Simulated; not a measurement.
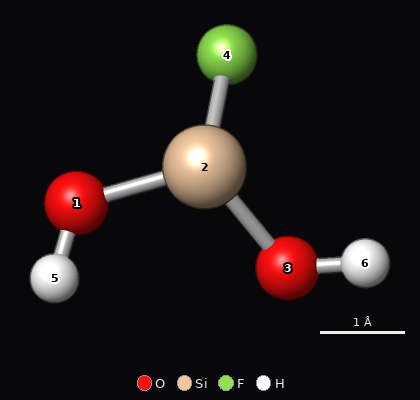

Fig. 1: The structure as given in the input (ball-and-stick view, seen at a tilt; atoms are numbered from 1 in the order of the input). Bond lengths as drawn: F–Si 1.59 Å, H–O 0.96 Å and O–Si 1.63 to 1.64 Å.

**Run report: SiH₂O₂F, geometry relaxation**

System: SiH₂O₂F, multiplicity 2.
Method: HF/STO-3G, UHF.

The geometry comes from this level: PBE0-D4/def2-TZVP. Figures and captions count atoms from 1; the log counts them from 0 in places.

Log:
```
The last accepted step is kept in runs//last_step.txt (removed where the run ends without a failure and the disk answers)
Functional definition: HF
  name "HF"
  exchange = exact_x
  correlation = 0
373 factors; integrals over basis functions are off by at most 7.1e-6 eV
mean field evaluation 1: about -14486.3800 eV, gradient 2.0e1 eV
mean field evaluation 2: about -14486.4609 eV, gradient 2.0e1 eV
mean field evaluation 4: about -14489.5691 eV, gradient 1.3e0 eV
mean field evaluation 8: about -14489.5976 eV, gradient 1.6e-2 eV
mean field -14489.59764285 eV, -532.4828919727 hartree, gradient 4.3e-5 eV, S^2 0.758117; 0 other end points of the search recorded, 0 dependent functions left out
the calculation of the forces begins
reference -14489.59764285 eV, -532.4828919727 hartree; 21, 20 occupied and 5, 6 virtual orbitals, 373 factors
relax step   1: F+E_penalty+E_count = -14489.59764285 eV  Δ(F+E_penalty+E_count) = +0.000e0 eV  max|allowed force component| = 2.426e0 eV/Å  Δτ_max = 0.0000 Å  (30 SCF iters, accepted)
these checks for a lower state are left out or cut short: starts, cluster_reference, orbital_swaps, neighbouring_geometries, increment
373 factors; integrals over basis functions are off by at most 7.7e-6 eV
mean field evaluation 16: about -14489.7564 eV, gradient 1.7e-4 eV
mean field -14489.75635648 eV, -532.4887245910 hartree, gradient 1.1e-5 eV, S^2 0.759811; 0 other end points of the search recorded, 0 dependent functions left out
the calculation of the forces begins
reference -14489.75635648 eV, -532.4887245910 hartree; 21, 20 occupied and 5, 6 virtual orbitals, 373 factors
relax step   2: F+E_penalty+E_count = -14489.75635648 eV  Δ(F+E_penalty+E_count) = -1.587e-1 eV  max|allowed force component| = 1.115e0 eV/Å  Δτ_max = 0.0617 Å  (37 SCF iters, accepted)
these checks for a lower state are left out or cut short: starts, cluster_reference, orbital_swaps, neighbouring_geometries, increment
373 factors; integrals over basis functions are off by at most 9.1e-6 eV
mean field -14489.81676212 eV, -532.4909444574 hartree, gradient 1.3e-5 eV, S^2 0.761631; 0 other end points of the search recorded, 0 dependent functions left out
the calculation of the forces begins
reference -14489.81676212 eV, -532.4909444574 hartree; 21, 20 occupied and 5, 6 virtual orbitals, 373 factors
relax step   3: F+E_penalty+E_count = -14489.81676212 eV  Δ(F+E_penalty+E_count) = -6.041e-2 eV  max|allowed force component| = 1.854e-1 eV/Å  Δτ_max = 0.0334 Å  (38 SCF iters, accepted)
these checks for a lower state are left out or cut short: starts, cluster_reference, orbital_swaps, neighbouring_geometries, increment
373 factors; integrals over basis functions are off by at most 9.4e-6 eV
mean field evaluation 32: about -14489.8240 eV, gradient 1.3e-5 eV
mean field -14489.82401252 eV, -532.4912109047 hartree, gradient 1.3e-5 eV, S^2 0.761412; 0 other end points of the search recorded, 0 dependent functions left out
the calculation of the forces begins
reference -14489.82401252 eV, -532.4912109047 hartree; 21, 20 occupied and 5, 6 virtual orbitals, 373 factors
relax step   4: F+E_penalty+E_count = -14489.82401252 eV  Δ(F+E_penalty+E_count) = -7.250e-3 eV  max|allowed force component| = 1.393e-1 eV/Å  Δτ_max = 0.0229 Å  (29 SCF iters, accepted)
these checks for a lower state are left out or cut short: starts, cluster_reference, orbital_swaps, neighbouring_geometries, increment
373 factors; integrals over basis functions are off by at most 9.8e-6 eV
mean field -14489.82506616 eV, -532.4912496251 hartree, gradient 1.2e-5 eV, S^2 0.761224; 0 other end points of the search recorded, 0 dependent functions left out
the calculation of the forces begins
reference -14489.82506616 eV, -532.4912496251 hartree; 21, 20 occupied and 5, 6 virtual orbitals, 373 factors
relax step   5: F+E_penalty+E_count = -14489.82506616 eV  Δ(F+E_penalty+E_count) = -1.054e-3 eV  max|allowed force component| = 7.715e-2 eV/Å  Δτ_max = 0.0173 Å  (30 SCF iters, accepted)
these checks for a lower state are left out or cut short: starts, cluster_reference, orbital_swaps, neighbouring_geometries, increment
373 factors; integrals over basis functions are off by at most 1.0e-5 eV
mean field -14489.82587495 eV, -532.4912793475 hartree, gradient 1.2e-5 eV, S^2 0.761180; 0 other end points of the search recorded, 0 dependent functions left out
the calculation of the forces begins
reference -14489.82587495 eV, -532.4912793475 hartree; 21, 20 occupied and 5, 6 virtual orbitals, 373 factors
relax step   6: F+E_penalty+E_count = -14489.82587495 eV  Δ(F+E_penalty+E_count) = -8.088e-4 eV  max|allowed force component| = 3.952e-2 eV/Å  Δτ_max = 0.0144 Å  (29 SCF iters, accepted)
these checks for a lower state are left out or cut short: starts, cluster_reference, orbital_swaps, neighbouring_geometries, increment
373 factors; integrals over basis functions are off by at most 1.0e-5 eV
mean field -14489.82632589 eV, -532.4912959195 hartree, gradient 1.3e-5 eV, S^2 0.761165; 0 other end points of the search recorded, 0 dependent functions left out
the calculation of the forces begins
reference -14489.82632589 eV, -532.4912959195 hartree; 21, 20 occupied and 5, 6 virtual orbitals, 373 factors
relax step   7: F+E_penalty+E_count = -14489.82632589 eV  Δ(F+E_penalty+E_count) = -4.509e-4 eV  max|allowed force component| = 4.199e-2 eV/Å  Δτ_max = 0.0230 Å  (28 SCF iters, accepted)
these checks for a lower state are left out or cut short: starts, cluster_reference, orbital_swaps, neighbouring_geometries, increment
373 factors; integrals over basis functions are off by at most 1.0e-5 eV
mean field -14489.82656939 eV, -532.4913048680 hartree, gradient 1.3e-5 eV, S^2 0.761204; 0 other end points of the search recorded, 0 dependent functions left out
the calculation of the forces begins
reference -14489.82656939 eV, -532.4913048680 hartree; 21, 20 occupied and 5, 6 virtual orbitals, 373 factors
relax step   8: F+E_penalty+E_count = -14489.82656939 eV  Δ(F+E_penalty+E_count) = -2.435e-4 eV  max|allowed force component| = 5.169e-2 eV/Å  Δτ_max = 0.0210 Å  (28 SCF iters, accepted)
these checks for a lower state are left out or cut short: starts, cluster_reference, orbital_swaps, neighbouring_geometries, increment
373 factors; integrals over basis functions are off by at most 9.9e-6 eV
mean field evaluation 64: about -14489.8265 eV, gradient 1.5e-1 eV
mean field -14489.82670775 eV, -532.4913099524 hartree, gradient 1.2e-5 eV, S^2 0.761237; 0 other end points of the search recorded, 0 dependent functions left out
the calculation of the forces begins
reference -14489.82670775 eV, -532.4913099524 hartree; 21, 20 occupied and 5, 6 virtual orbitals, 373 factors
relax step   9: F+E_penalty+E_count = -14489.82670775 eV  Δ(F+E_penalty+E_count) = -1.384e-4 eV  max|allowed force component| = 6.673e-3 eV/Å  Δτ_max = 0.0119 Å  (29 SCF iters, accepted)
these checks for a lower state are left out or cut short: starts, cluster_reference, orbital_swaps, neighbouring_geometries, increment
373 factors; integrals over basis functions are off by at most 9.8e-6 eV
mean field -14489.82671103 eV, -532.4913100730 hartree, gradient 1.2e-5 eV, S^2 0.761277; 0 other end points of the search recorded, 0 dependent functions left out
the calculation of the forces begins
reference -14489.82671103 eV, -532.4913100730 hartree; 21, 20 occupied and 5, 6 virtual orbitals, 373 factors
relax step  10: F+E_penalty+E_count = -14489.82671103 eV  Δ(F+E_penalty+E_count) = -3.280e-6 eV  max|allowed force component| = 1.381e-2 eV/Å  Δτ_max = 0.0048 Å  (30 SCF iters, accepted)
these checks for a lower state are left out or cut short: starts, cluster_reference, orbital_swaps, neighbouring_geometries, increment
373 factors; integrals over basis functions are off by at most 9.7e-6 eV
mean field -14489.82672111 eV, -532.4913104434 hartree, gradient 1.2e-5 eV, S^2 0.761261; 0 other end points of the search recorded, 0 dependent functions left out
the calculation of the forces begins
reference -14489.82672111 eV, -532.4913104434 hartree; 21, 20 occupied and 5, 6 virtual orbitals, 373 factors
relax step  11: F+E_penalty+E_count = -14489.82672111 eV  Δ(F+E_penalty+E_count) = -1.008e-5 eV  max|allowed force component| = 2.199e-3 eV/Å  Δτ_max = 0.0019 Å  (31 SCF iters, accepted)
these checks for a lower state are left out or cut short: starts, cluster_reference, orbital_swaps, neighbouring_geometries, increment
373 factors; integrals over basis functions are off by at most 9.6e-6 eV
mean field -14489.82672187 eV, -532.4913104713 hartree, gradient 1.2e-5 eV, S^2 0.761268; 0 other end points of the search recorded, 0 dependent functions left out
the calculation of the forces begins
reference -14489.82672187 eV, -532.4913104713 hartree; 21, 20 occupied and 5, 6 virtual orbitals, 373 factors
relax step  12: F+E_penalty+E_count = -14489.82672187 eV  Δ(F+E_penalty+E_count) = -7.588e-7 eV  max|allowed force component| = 1.007e-3 eV/Å  Δτ_max = 0.0007 Å  (31 SCF iters, accepted)
373 factors; integrals over basis functions are off by at most 9.6e-6 eV
mean field evaluation 96: about -14489.8267 eV, gradient 1.2e-5 eV
```

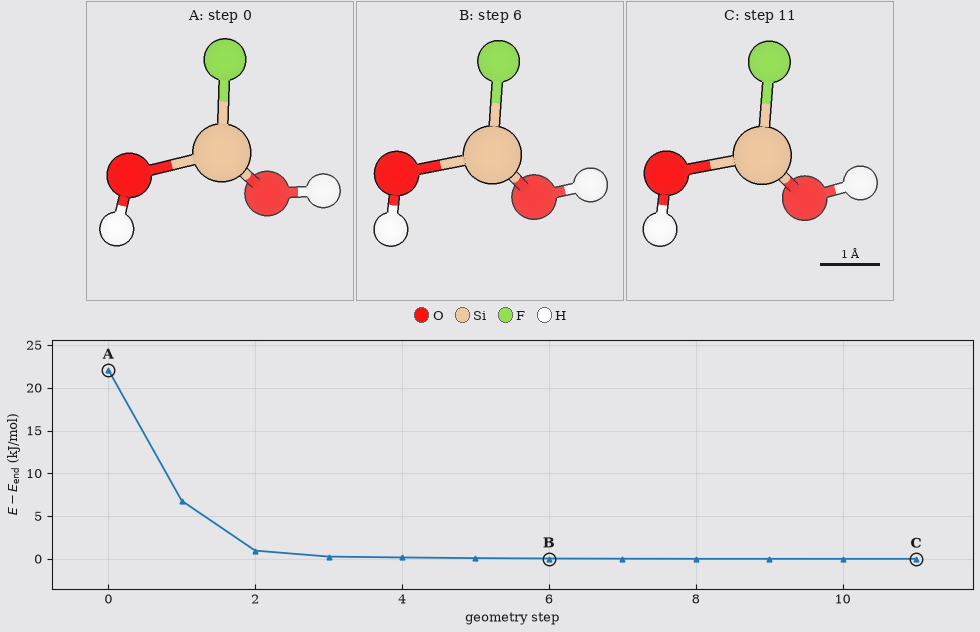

Fig. 2: Frames of the relaxation (ball-and-stick view, seen at a tilt) above the curves, on which the letters mark them (the first geometry is step 0 here and step 1 in the log).

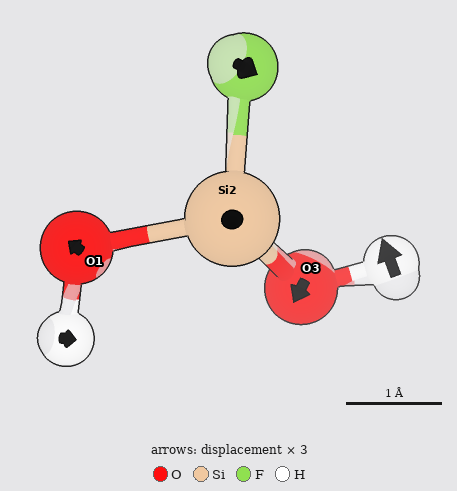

Fig. 3: Start (faint) and end (solid) with the displacements as black arrows, magnified 3 times (ball-and-stick view, seen at a tilt). The two geometries are laid on each other by the best rigid fit. H6 moves most after the best rigid fit: 0.14 Å. By element the largest moves are H 0.14 Å, F 0.10 Å, Si 0.09 Å, O 0.09 Å. Distances before and after: O1–Si2 1.630 → 1.676 Å, Si2–O3 1.639 → 1.681 Å, O1–H5 0.959 → 0.985 Å, O3–H6 0.959 → 0.985 Å. Among the angles that change: Si2–O1–H5 117.1° → 108.2°, Si2–O3–H6 117.8° → 109.2°, O3–Si2–F4 111.3° → 106.3°. Over 11 geometry steps the energy falls by 22.1 kJ/mol. The largest force component goes from 2.4 to 0.001 eV/Å. (Atoms are counted from 1 in the order of the input.)

```
mean field -14489.82672187 eV, -532.4913104713 hartree, gradient 1.2e-5 eV, S^2 0.761268; 1 other end points of the search recorded, 0 dependent functions left out
the calculation of the forces begins
reference -14489.82672187 eV, -532.4913104713 hartree; 21, 20 occupied and 5, 6 virtual orbitals, 373 factors
Total energy: -14489.82672187 eV, -532.4913104713 hartree
Atom 0 at    -0.940742     1.021774    -0.657040 Å, force     0.000270     0.000098    -0.000052 eV/Å
Atom 1 at     0.443618     0.097059    -0.461993 Å, force    -0.000586     0.000181     0.000617 eV/Å
Atom 2 at     0.334988    -0.476021     1.114731 Å, force     0.000360    -0.000012     0.000550 eV/Å
Atom 3 at     0.189925    -1.175898    -1.425738 Å, force     0.000326    -0.000993    -0.001007 eV/Å
Atom 4 at    -1.022067     1.620458     0.121120 Å, force    -0.000119     0.000384     0.000245 eV/Å
Atom 5 at     1.036278    -1.151572     1.262820 Å, force    -0.000251     0.000342    -0.000353 eV/Å
Dipole moment:     0.532026     0.182660     0.148768 e Å
```

Trajectory as extended XYZ (Å, eV, eV/Å), 12 frames, from step=1 to step=12:
```
6
Properties=species:S:1:pos:R:3:forces:R:3 step=1 energy=-14489.59764
O    -0.8873    1.0320   -0.6263   -1.3175  -0.4468  -1.4239
Si    0.3829    0.0262   -0.4465    2.4262   0.9648  -0.2172
O     0.3463   -0.5607    1.0834   -1.9324   0.2677   0.8645
F     0.1594   -1.1339   -1.5163   -0.5259  -0.7794  -0.3475
H    -1.0516    1.6588    0.0811    0.1572   0.6430   1.1894
H     1.0923   -1.0866    1.3785    1.1924  -0.6494  -0.0653
6
Properties=species:S:1:pos:R:3:forces:R:3 step=2 energy=-14489.75636
O    -0.8930    1.0150   -0.6335   -0.9728   0.3207  -0.5218
Si    0.4338    0.0566   -0.4634    1.1153   0.3168  -0.1804
O     0.3246   -0.5391    1.0743   -0.5749  -0.1702   0.8805
F     0.1451   -1.1430   -1.4919   -0.1359  -0.3545  -0.1743
H    -1.0463    1.6383    0.1048    0.3093  -0.0669   0.2701
H     1.0778   -1.0920    1.3636    0.2590  -0.0459  -0.2740
6
Properties=species:S:1:pos:R:3:forces:R:3 step=3 energy=-14489.81676
O    -0.9186    1.0172   -0.6488   -0.0620   0.0686  -0.1367
Si    0.4545    0.0769   -0.4690   -0.1854  -0.1045   0.0908
O     0.3032   -0.5309    1.0907   -0.0343   0.0436   0.0800
F     0.1517   -1.1557   -1.4734    0.1080   0.0379   0.0418
H    -1.0221    1.6216    0.1209    0.1334  -0.0616   0.0551
H     1.0733   -1.0934    1.3335    0.0403   0.0159  -0.1310
6
Properties=species:S:1:pos:R:3:forces:R:3 step=4 energy=-14489.82401
O    -0.9279    1.0231   -0.6568   -0.0037   0.1155   0.1077
Si    0.4414    0.0777   -0.4611   -0.0909  -0.1060  -0.0974
O     0.2936   -0.5289    1.0996    0.1393  -0.0708   0.0667
F     0.1664   -1.1632   -1.4644    0.0646   0.0744   0.0711
H    -1.0077    1.6194    0.1259    0.0135  -0.0829  -0.1028
H     1.0761   -1.0923    1.3108   -0.1229   0.0699  -0.0452
6
Properties=species:S:1:pos:R:3:forces:R:3 step=5 energy=-14489.82507
O    -0.9231    1.0287   -0.6605    0.0063   0.0282   0.0344
Si    0.4433    0.0778   -0.4648   -0.0415   0.0772   0.0315
O     0.3034   -0.5148    1.1019   -0.0213   0.0165   0.0168
F     0.1664   -1.1643   -1.4586    0.0180  -0.0711  -0.0282
H    -1.0150    1.6100    0.1302    0.0259  -0.0355  -0.0292
H     1.0670   -1.1016    1.3058    0.0126  -0.0152  -0.0253
6
Properties=species:S:1:pos:R:3:forces:R:3 step=6 energy=-14489.82588
O    -0.9263    1.0306   -0.6606    0.0035  -0.0165  -0.0113
Si    0.4408    0.0813   -0.4650    0.0022   0.0395   0.0222
O     0.3062   -0.5063    1.1046   -0.0029   0.0136  -0.0076
F     0.1736   -1.1698   -1.4514   -0.0012  -0.0341  -0.0140
H    -1.0137    1.6089    0.1317   -0.0029   0.0133   0.0146
H     1.0614   -1.1088    1.2946    0.0014  -0.0159  -0.0039
6
Properties=species:S:1:pos:R:3:forces:R:3 step=7 energy=-14489.82633
O    -0.9290    1.0312   -0.6610   -0.0065  -0.0194  -0.0193
Si    0.4416    0.0873   -0.4657    0.0240   0.0187   0.0069
O     0.3152   -0.4913    1.1077    0.0420  -0.0280   0.0071
F     0.1804   -1.1751   -1.4404   -0.0104  -0.0105  -0.0085
H    -1.0171    1.6077    0.1325   -0.0096   0.0197   0.0161
H     1.0509   -1.1239    1.2808   -0.0395   0.0194  -0.0023
6
Properties=species:S:1:pos:R:3:forces:R:3 step=8 energy=-14489.82657
O    -0.9323    1.0293   -0.6610   -0.0075  -0.0065  -0.0055
Si    0.4436    0.0930   -0.4656    0.0170  -0.0097  -0.0030
O     0.3259   -0.4787    1.1112    0.0517  -0.0416   0.0045
F     0.1850   -1.1777   -1.4315   -0.0051   0.0109   0.0050
H    -1.0210    1.6086    0.1308   -0.0078   0.0104   0.0027
H     1.0408   -1.1387    1.2700   -0.0483   0.0365  -0.0038
6
Properties=species:S:1:pos:R:3:forces:R:3 step=9 energy=-14489.82671
O    -0.9371    1.0251   -0.6591   -0.0026  -0.0040   0.0012
Si    0.4442    0.0960   -0.4634    0.0067  -0.0040  -0.0047
O     0.3337   -0.4754    1.1137   -0.0046   0.0016   0.0015
F     0.1879   -1.1767   -1.4270   -0.0004   0.0045   0.0036
H    -1.0231    1.6154    0.1249    0.0004   0.0022   0.0008
H     1.0365   -1.1486    1.2649    0.0005  -0.0004  -0.0024
6
Properties=species:S:1:pos:R:3:forces:R:3 step=10 energy=-14489.82671
O    -0.9400    1.0220   -0.6569    0.0049  -0.0004  -0.0065
Si    0.4443    0.0968   -0.4631   -0.0138   0.0001   0.0046
O     0.3344   -0.4748    1.1142    0.0048  -0.0004  -0.0046
F     0.1897   -1.1765   -1.4264    0.0015   0.0036   0.0028
H    -1.0217    1.6187    0.1228    0.0002   0.0003   0.0007
H     1.0354   -1.1504    1.2632    0.0024  -0.0033   0.0030
6
Properties=species:S:1:pos:R:3:forces:R:3 step=11 energy=-14489.82672
O    -0.9406    1.0220   -0.6571   -0.0006   0.0003   0.0004
Si    0.4436    0.0970   -0.4623    0.0022   0.0021   0.0018
O     0.3352   -0.4754    1.1147   -0.0003  -0.0013  -0.0007
F     0.1901   -1.1761   -1.4259   -0.0014  -0.0007   0.0005
H    -1.0221    1.6200    0.1216    0.0001  -0.0010  -0.0013
H     1.0359   -1.1516    1.2628   -0.0001   0.0005  -0.0007
6
Properties=species:S:1:pos:R:3:forces:R:3 step=12 energy=-14489.82672
O    -0.9407    1.0218   -0.6570    0.0003   0.0001  -0.0001
Si    0.4436    0.0971   -0.4620   -0.0006   0.0002   0.0006
O     0.3350   -0.4760    1.1147    0.0004   0.0000   0.0006
F     0.1899   -1.1759   -1.4257    0.0003  -0.0010  -0.0010
H    -1.0221    1.6205    0.1211   -0.0001   0.0004   0.0002
H     1.0363   -1.1516    1.2628   -0.0003   0.0003  -0.0004
```

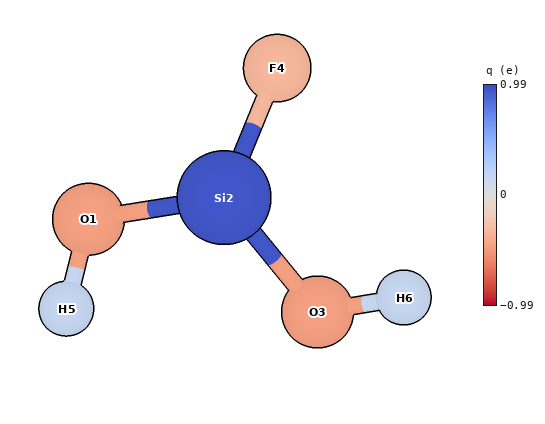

Fig. 4: Mulliken charges, as the colour of each atom (ball-and-stick view, seen on its broad side; atoms are numbered from 1 in the order of the input; Mulliken charges depend strongly on the basis). By element: O −0.46, Si +0.94, F −0.33 and H +0.15 to +0.16 e.

This output came from the following input.

The input:
```yaml
crystal:
  periodic: [false, false, false]
  atoms:
    - {symbol: O, position_ang: [-0.887300, 1.032000, -0.626300]}
    - {symbol: Si, position_ang: [0.382900, 0.026200, -0.446500]}
    - {symbol: O, position_ang: [0.346300, -0.560700, 1.083400]}
    - {symbol: F, position_ang: [0.159400, -1.133900, -1.516300]}
    - {symbol: H, position_ang: [-1.051600, 1.658800, 0.081100]}
    - {symbol: H, position_ang: [1.092300, -1.086600, 1.378500]}
basis:
  gaussian:
    orbitals: STO-3G
magnetization:
  spin_polarized: true
  initial_magnetization: 1
hamiltonian:
  xc: hf
relax:
  f_tol: 0.002
output: {orbitals: {seedname: orbitals}}
```

Command:
```bash
dft run job.yaml --threads 1 --pin off --max-ram 3480MiB --events-out events.jsonl --progress --plain --runs-dir runs
```

Key numbers:

```json
{"quantity": "outcome", "value": "converged"}
{"quantity": "total energy", "value": "−532.491310 hartree"}
{"quantity": "basis functions", "value": "26"}
{"quantity": "largest force", "value": "0.001 eV/Å"}
{"quantity": "⟨S²⟩", "value": "0.761"}
{"quantity": "SCF solution under orbital rotations", "value": "stable"}
{"quantity": "HOMO (either spin)", "value": "−6.51 eV"}
{"quantity": "LUMO (either spin)", "value": "5.26 eV"}
{"quantity": "dipole moment", "value": "2.79 D"}
{"quantity": "hardware", "value": "1 thread of Arm Neoverse V1, 24 GiB of memory available, shared host"}
{"quantity": "wall time", "value": "8.4 s"}
{"quantity": "peak memory", "value": "0.1 GiB"}
```
